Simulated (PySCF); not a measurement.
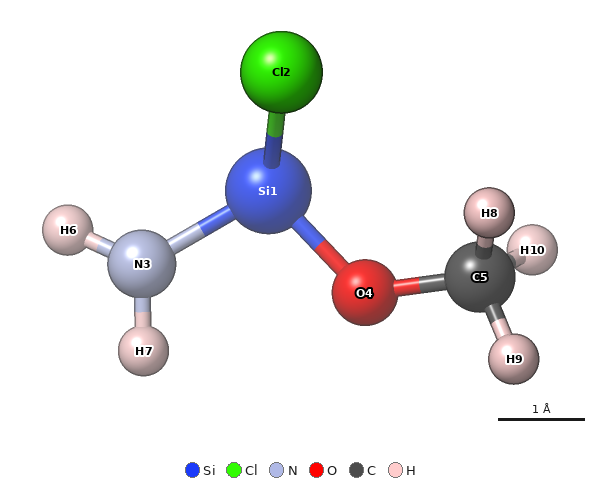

Fig. 1: The input geometry (ball-and-stick view, seen at a tilt; atoms are numbered from 1 in the order of the input).

EPR calculation of CH5ClNOSi

System: CH5ClNOSi, multiplicity 2, SMILES CO[Si](N)Cl.
Method: UKS BHandHLYP, IGLO-III on C Cl N O Si, pcH-1 on H, non-relativistic, mean-field spin-orbit, GIAO (PySCF 2.14.0).

## The input
```
{"job": {"kind": "epr", "xc": "BHandHLYP"}, "charge": 0, "multiplicity": 2}
Si     0.816209     0.511198     0.656694
Cl     0.326805     2.491929     0.153720
N      2.223164    -0.032742    -0.152052
O     -0.368303    -0.490079     0.068008
C     -1.753411    -0.289735     0.159491
H      3.155547     0.216806     0.151914
H      2.188502    -0.912606    -0.656380
H     -2.032656     0.753743    -0.066534
H     -2.250291    -0.947821    -0.569085
H     -2.133792    -0.542135     1.164758
```

The first line tells a small driver script what to run in PySCF; the rest is the geometry in Å.

Launch command:
```bash
OMP_NUM_THREADS=1 python <driver script> task.json out
```

## Output
```
UKS, coarse grid
  cycle   1  E = -920.75096989  |g| = 4.98e-01
  cycle   2  E = -920.72189781  |g| = 5.97e-01
  cycle   3  E = -920.84753952  |g| = 6.09e-02
  cycle   4  E = -920.84896682  |g| = 3.16e-02
  cycle   5  E = -920.84940877  |g| = 6.04e-03
  cycle   6  E = -920.84944359  |g| = 3.58e-03
  cycle   7  E = -920.84945162  |g| = 9.25e-04
UKS, final grid
  cycle   1  E = -920.84944785  |g| = 6.36e-04
  cycle   2  E = -920.84944817  |g| = 5.70e-04
  cycle   3  E = -920.84944834  |g| = 1.72e-04
  cycle   4  E = -920.84944840  |g| = 1.11e-04
  cycle   5  E = -920.84944841  |g| = 1.99e-05
E = -920.84944841 Eh   <S^2> = 0.7535 (exact 0.7500)
g shifts (ppm)      1          2          3
  rmc          -212       -212       -212
  gc             64         62         74
  oz_so       -2033       -745       -127
  total       -2181       -895       -265
hyperfine (MHz)  atom isotope    a_iso     a_fc   dipolar eigenvalues
    0  29Si   -1024.92   -1025.87   -120.23     58.36     61.87
    1  35Cl      57.02      56.70    -24.27    -23.99     48.25
    2   14N      29.03      29.01     -5.83     -5.36     11.19
    3   17O     -31.08     -30.99    -26.94     13.04     13.89
    4   13C      -2.25      -2.25     -0.79     -0.57      1.35
    5    1H      -9.54      -9.55     -8.39     -3.96     12.35
    6    1H       3.95       3.92     -8.12     -2.04     10.16
    7    1H       0.02       0.01     -2.12     -1.47      3.59
    8    1H       2.79       2.79     -1.54     -1.15      2.69
    9    1H       1.45       1.45     -2.45     -1.78      4.23
```

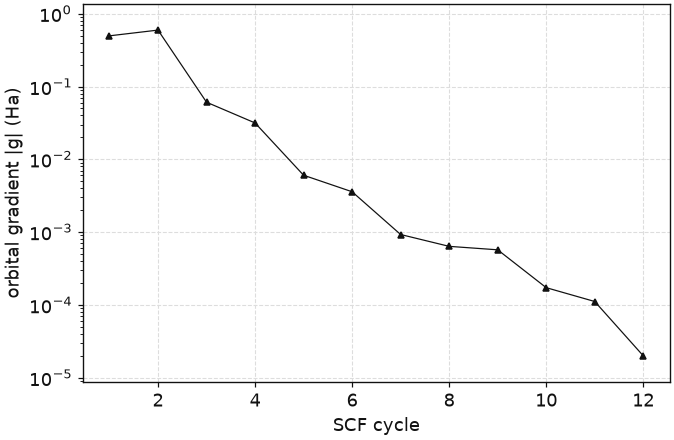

Fig. 2: Convergence of the self-consistent field: orbital gradient |g| against the SCF cycle. All cycles printed in the log are drawn one after another.

## Key numbers

| quantity | value |
| --- | --- |
| outcome | converged |
| total energy | −920.849448 hartree |
| ⟨S²⟩ | 0.753 |
| isotropic g | 2.0012 |
| hardware | 1 CPU thread, shared host |
| wall time | 52 s |
| peak memory | 0.83 GiB |

Hardware: one thread of Arm Neoverse V1. The machine was shared with other jobs.
